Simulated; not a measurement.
# CH$_{3}$BFN: what the fields show

Input file:

```
crystal:
  periodic: [false, false, false]
  atoms:
    - { symbol: F, position_ang: [-1.0871, -1.9909, 0.7121] }
    - { symbol: B, position_ang: [-0.4319, -0.8275, 0.127] }
    - { symbol: C, position_ang: [0.3203, 0.5075, 0.3378] }
    - { symbol: "N", position_ang: [-0.3406, 0.4221, -0.847] }
    - { symbol: H, position_ang: [1.4535, 0.4486, 0.1664] }
    - { symbol: H, position_ang: [-0.101, 1.2167, 1.0864] }
    - { symbol: H, position_ang: [0.2481, 0.1556, -1.6284] }
magnetization:
  spin_polarized: true
basis:
  gaussian: { orbitals: cc-pVDZ }
hamiltonian:
  xc: cam_b3lyp
relax:
  f_tol: 0.02
  max_steps: 50
output:
  orbitals: {}
```

Launched as:

```sh
dft run input.yaml --threads 2 --pin off --max-ram 3072MiB --backend cpu --events-out ev --progress --plain --runs-dir out
```

The fields are those of the run's last geometry, not of the input's.

Method: UKS CAM-B3LYP/cc-pVDZ.

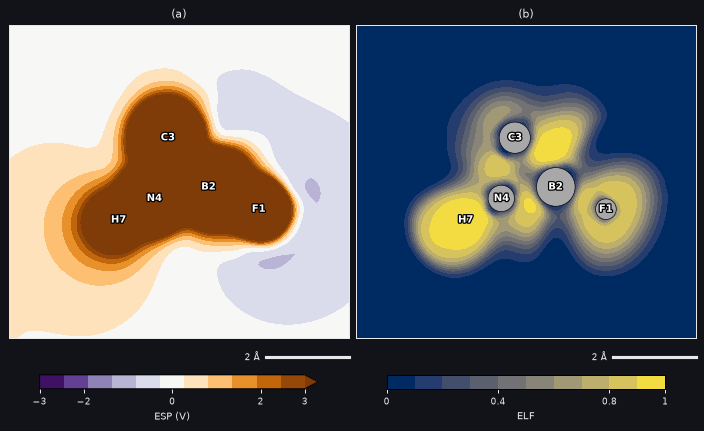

Figure 1. (a) electrostatic potential; (b) electron localisation function on the plane of atoms B2, N4 and C3. Grey discs cover the atomic cores in the ELF map.

What does the map show?

Atoms in the plane: F, B, C, N and H. B–F (1.32 Å): the ELF peaks at about 0.85 between the atoms, as expected for a shared but strongly polarised pair. B–N (1.35 Å): the ELF peaks at about 0.85 between the atoms; a polar covalent bond. C–N (1.50 Å): the ELF peaks at about 0.85 between the atoms: a shared electron pair. C–B (1.55 Å): the ELF peaks at about 0.85 between the atoms: a covalent bond. N–H (1.01 Å): the ELF climbs to about 1 towards the hydrogen, as it does in any bond to H (an ordinary covalent bond to hydrogen). The ELF also peaks beside F1, away from the bonds: lone-pair regions. In this plane, outside the dense part of the molecule, the potential is most negative (−0.9 V) near F1.

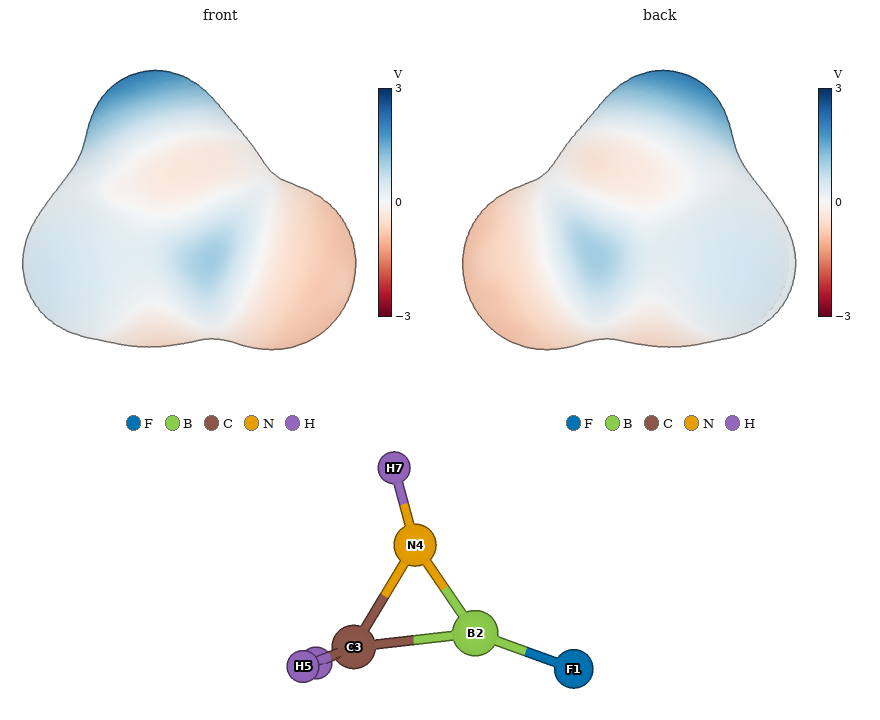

Figure 2. The molecular electrostatic potential painted on the density surface at 0.002 e/bohr³, seen from the front and from behind; red is negative and blue positive. The bare structure is drawn below in the same view.

Which sites attract a positive test charge, and which a negative one?

A positive charge is drawn to the negative regions and a negative charge to the positive ones. The most negative region (about −0.8 V) lies over F1, the most positive (about +2.0 V) over H7.

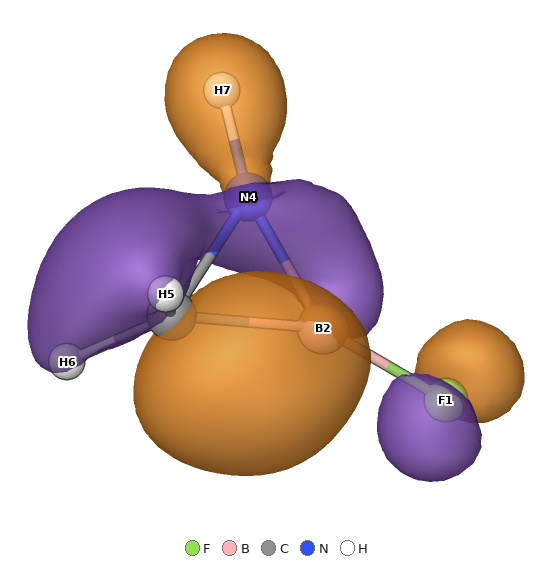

Figure 3. The HOMO−1 at ±0.15 Å⁻³ᐟ² (orange and purple are the two phases), seen at a tilt.

Describe this orbital and give its energy.

By Hirshfeld shares it lies mainly on C3 (about 45 %), B2 (about 25 %), N4 (about 15 %) and F1 (about 10 %). Its energy is −9.58 eV.

The CAM-B3LYP/cc-pVDZ relaxation behind this (7 atoms in its input) took 18 s (wall time) on 2 threads of Intel Xeon 6975P-C (Granite Rapids), with a peak memory of 0.2 GiB. The host was shared with other jobs. The program was a development build.
